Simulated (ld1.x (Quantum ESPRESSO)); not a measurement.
**Nickel: generating and testing a PAW potential**

Do these settings give a usable potential? It is generated, then checked for transferability, scattering, ghosts and hardness.

Method: ld1.x (Quantum ESPRESSO) 7.5, PBE, scalar-relativistic.

## (1) The atom and the settings

The settings as typed:

* element: nickel (Ni, Z = 28)
* type: PAW
* frozen core: [Ar]
* valence charge: 10
* reference configuration: 3d8 4s1.75 4p0.25
* partial waves: 4s (bound): rcut 1.55, rcutus 2.00 bohr; 4s channel at 0.5 Ry: rcut 1.55, rcutus 2.00 bohr; 4p (bound): rcut 3.15, rcutus 3.75 bohr; 4p channel at 3.45 Ry: rcut 3.15, rcutus 3.75 bohr; 3d (bound): rcut 0.80, rcutus 0.90 bohr; 3d channel at 3.55 Ry: rcut 0.80, rcutus 0.90 bohr
* local potential: all-electron potential smoothed inside 3.05 bohr (lloc = -2)
* core correction: a·sin(br)/r model core, default radius (core density twice the valence density)
* augmentation charge: BESSEL, radius 0.60 bohr

An earlier all-electron run gives the scale for the radii.

All-electron outer shells of the reference configuration (PBE, scalar-relativistic, ld1.x):

```csv
shell,level (eV),outermost node (bohr),outermost maximum (bohr)
3s,-111.60,0.30,0.64
3p,-71.93,0.27,0.65
3d,-9.40,–,0.63
4s,-5.99,0.92,2.21
4p,-1.49,1.00,3.14
```

## (2) Generation

Input file Ni.in:

```
 &input
   title='Ni', zed=28., rel=1, dft='PBE', iswitch=3,
   config='[Ar] 3d8 4s1.75 4p0.25',
   nld=3, rlderiv=4.05, eminld=-3.0, emaxld=5.0, deld=0.02
 /
 &inputp
   pseudotype=3, lpaw=.true., tm=.true., lloc=-2, rcloc=3.05,
   nlcc=.true.,
   which_augfun='BESSEL', rmatch_augfun=0.60,
   file_pseudopw='Ni.UPF', file_wfcaegen='ae.wfc', file_wfcncgen='nc.wfc', file_beta='beta', file_chi='chi', file_wfcusgen='us.wfc'
 /
6
4S  1  0   1.75   0.00  1.55  2.00  0.0
4S  1  0   0.00   0.50  1.55  2.00  0.0
4P  2  1   0.25   0.00  3.15  3.75  0.0
4P  2  1   0.00   3.45  3.15  3.75  0.0
3D  3  2   8.00   0.00  0.80  0.90  0.0
3D  3  2   0.00   3.55  0.80  0.90  0.0
 &test
   configts(1)='3d8 4s1.75 4p0.25'
 /
```

Command:

```
$ ld1.x < Ni.in > Ni.out
```

Output in Ni.out (without the banner and most projector matrices):

```text
     Program LD1 v.7.5
     --------------------------- All-electron run ----------------------------

     Ni
     scalar relativistic calculation

     atomic number is 28.00
     dft =PBE   lsd =0 sic =0 latt =0  beta=0.20 tr2=1.0E-14
     Exchange-correlation= PBE
                           (   1   4   3   4   0   0   0)
     mesh =1195 r(mesh) =  98.77016 a.u. xmin = -7.00 dx = 0.01250
     1 Ry =  13.60569312 eV, c = 137.03599908

     n l     nl                  e(Ry)          e(Ha)          e(eV)
     1 0     1S 1( 2.00)      -603.6258      -301.8129     -8212.7480
     2 0     2S 1( 2.00)       -72.2011       -36.1005      -982.3457
     2 1     2P 1( 6.00)       -62.1209       -31.0605      -845.1986
     3 0     3S 1( 2.00)        -8.2023        -4.1012      -111.5982
     3 1     3P 1( 6.00)        -5.2867        -2.6433       -71.9287
     3 2     3D 1( 8.00)        -0.6911        -0.3455        -9.4023
     4 0     4S 1( 1.75)        -0.4403        -0.2202        -5.9910
     4 1     4P 1( 0.25)        -0.1092        -0.0546        -1.4861

     final scf error:  2.9E-15 reached in  30 iterations

     Etot =   -3040.995504 Ry,   -1520.497752 Ha,  -41374.851617 eV

     Ekin =    3083.230214 Ry,    1541.615107 Ha,   41949.484119 eV
     Encl =   -7297.720625 Ry,   -3648.860312 Ha,  -99290.547314 eV
     Eh   =    1299.918616 Ry,     649.959308 Ha,   17686.293776 eV
     Exc  =    -126.423710 Ry,     -63.211855 Ha,   -1720.082197 eV

     normalization and overlap integrals

     s(1S/1S) =  1.000000  <r> =   0.0541  <r2> =    0.0039  r(max) =   0.0353
     s(2S/2S) =  1.000000  <r> =   0.2449  <r2> =    0.0708  r(max) =   0.2055
     s(2P/2P) =  1.000000  <r> =   0.2153  <r2> =    0.0569  r(max) =   0.1641
     s(3S/3S) =  1.000000  <r> =   0.7400  <r2> =    0.6327  r(max) =   0.6410
     s(3P/3P) =  1.000000  <r> =   0.7785  <r2> =    0.7160  r(max) =   0.6491
     s(3D/3D) =  1.000000  <r> =   1.0081  <r2> =    1.3769  r(max) =   0.6331
     s(4S/4S) =  1.000000  <r> =   2.7825  <r2> =    9.0616  r(max) =   2.2096
     s(4P/4P) =  1.000000  <r> =   4.3307  <r2> =   22.9485  r(max) =   3.1355

     ------------------------ End of All-electron run ------------------------

     --------------------- Generating PAW atomic setup --------------------

      Generating local potential from pseudized AE potential:
      Matching radius rcloc =   3.0500
      Enforcing V''(0)=0 (lloc=-2)

      Local pseudo, rcloc= 3.058 Estimated cut-off energy=     3.26 Ry

      Computing core charge for nlcc:

       r > 0.39 : true rho core
       r < 0.39 : rho core = a sin(br)/r    a=  34.08  b=   5.69

      Integrated core pseudo-charge :  10.22
      Wfc-us  4S rcutus= 1.999  Estimated cut-off energy=    10.76 Ry
      Wfc-us  4S rcutus= 1.999  Estimated cut-off energy=    12.12 Ry
      Wfc-us  4P rcutus= 3.735  Estimated cut-off energy=     5.48 Ry
      Wfc-us  4P rcutus= 3.735  Estimated cut-off energy=     7.92 Ry
      Wfc-us  3D rcutus= 0.898  Estimated cut-off energy=   140.47 Ry
      Wfc-us  3D rcutus= 0.898  Estimated cut-off energy=   165.63 Ry

     Required augmentation: BESSEL   radius:    0.600000
     Suggested rho cutoff for augmentation: 273.80 Ry

     Estimated PAW energy = -185.106372 Ryd

     The PAW screened D coefficients
     0.05737     0.08807     0.00000     0.00000     0.00000     0.00000
     0.08807     0.11558     0.00000     0.00000     0.00000     0.00000
     0.00000     0.00000    -0.00339    -0.01435     0.00000     0.00000
     0.00000     0.00000    -0.01435     0.05691     0.00000     0.00000
     0.00000     0.00000     0.00000     0.00000   -10.64216    -5.90675
     0.00000     0.00000     0.00000     0.00000    -5.90675    -4.91093

     The PAW descreened D coefficients (US)
    -0.25115    -0.26099     0.00000     0.00000     0.00000     0.00000
    -0.26099    -0.27902     0.00000     0.00000     0.00000     0.00000
     0.00000     0.00000    -0.31796     0.08233     0.00000     0.00000
     0.00000     0.00000     0.08233    -0.06576     0.00000     0.00000
     0.00000     0.00000     0.00000     0.00000   -10.38928    -5.66560
     0.00000     0.00000     0.00000     0.00000    -5.66560    -4.69969

     ------------------- End of pseudopotential generation -------------------

     [... the all-electron block is printed once more ...]


     Computing logarithmic derivative in   4.05141
     Computing logarithmic derivative in   4.05141
     Computing the partial wave expansion
     R is outside the sphere for l=    0 j= 0.00
     R is outside the sphere for l=    0 j= 0.00
     R is outside the sphere for l=    1 j= 0.00
     R is outside the sphere for l=    1 j= 0.00
     R is outside the sphere for l=    2 j= 0.00
     R is outside the sphere for l=    2 j= 0.00

     ---------------------- Testing the pseudopotential ----------------------

     Ni
     scalar relativistic calculation

     atomic number is 28.00   valence charge is 10.00
     dft = SLA  PW   PBX  PBC   lsd =0 sic =0 latt =0  beta=0.20 tr2=1.0E-14
     mesh =1195 r(mesh) =  98.77016 xmin = -7.00 dx = 0.01250

     n l     nl             e AE (Ry)        e PS (Ry)    De AE-PS (Ry)
     3 2     3D   1( 8.00)       -0.69106       -0.69106        0.00000
     1 0     4S   1( 1.75)       -0.44033       -0.44033        0.00000
     2 1     4P   1( 0.25)       -0.10922       -0.10923        0.00000

     eps = 3.2E-15  iter =  4

     Etot =   -3040.995504 Ry,   -1520.497752 Ha,  -41374.851617 eV
     Etotps =  -185.106372 Ry,     -92.553186 Ha,   -2518.500492 eV

     Ekin =     148.585703 Ry,      74.292852 Ha,    2021.611480 eV
     Encl =    -281.359222 Ry,    -140.679611 Ha,   -3828.087231 eV
     Ehrt =      74.090855 Ry,      37.045427 Ha,    1008.057431 eV
     Ecxc =    -126.423708 Ry,     -63.211854 Ha,   -1720.082171 eV
     (Ecc =     -22.527723 Ry,     -11.263862 Ha,    -306.505292 eV)

     ---------------------- End of pseudopotential test ----------------------
```

It took 1.9 s on 1 thread of Neoverse-V1, shared host. (Generation and the later configuration tests together.)

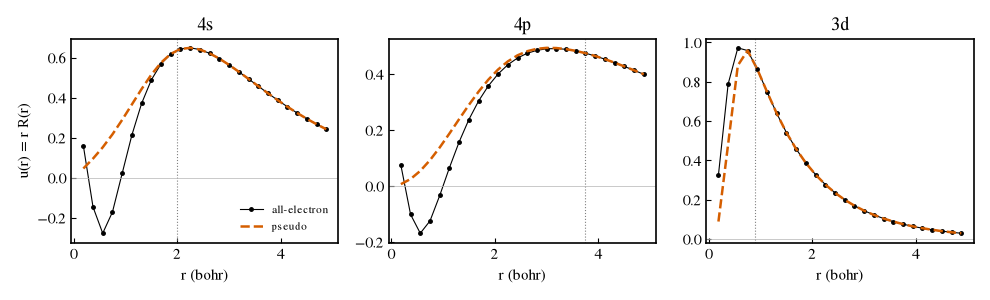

Bound waves of the atom and their pseudo partners (4s, 4p, 3d), with the matching radii dotted. The curves join 26 sampled radii, too few to resolve the innermost nodes.

(Part 1 of 2 ends here.)
